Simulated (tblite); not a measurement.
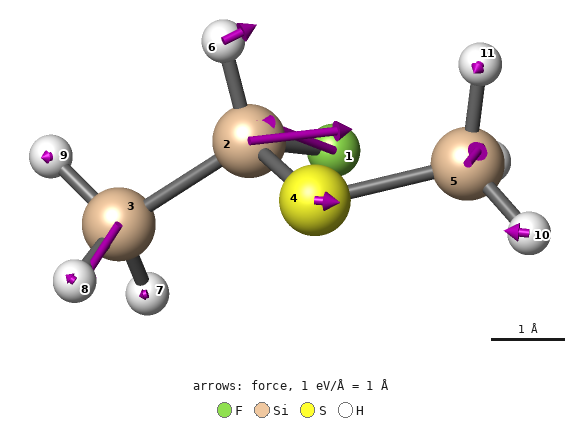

Starting geometry of Si3H7SF with the computed forces as purple arrows. A ball-and-stick model, seen at a tilt.

These are results of tblite, GFN2-xTB geometry optimisation, gas phase, not measurements. 

### Is this structure relaxed? If not, where do the atoms go?

It isn't relaxed: the largest force vector, on the F atom, is 1.63 eV/Å. The final displacements have little in common with the starting forces (cosine between the two patterns 0.26). Over 69 geometry steps the energy falls by 28.7 kJ/mol. The atom that moves furthest after the best rigid fit is the S atom (0.47 Å). By element the largest moves are S 0.47 Å, H 0.38 Å, F 0.29 Å, Si 0.08 Å. Near-neighbour distances that change, for instance: Si–Si 2.231 → 2.303 Å, F–Si 1.694 → 1.622 Å, S–Si 2.167 → 2.145 Å, H–Si 1.476 → 1.455 Å. Bond angles that change, for instance: F–Si–H 113.2° → 99.8°, Si–Si–H 110.6° → 123.0°, S–Si–H 111.9° → 102.1°. Among other motions, groups turn about S–Si by about 25°.

Cost: the GFN2-xTB geometry optimisation behind this (12 atoms in its input) took 0.75 s on one thread of Intel Xeon at 2.7 GHz, with a peak memory of 0.18 GiB. The host was shared with other jobs.
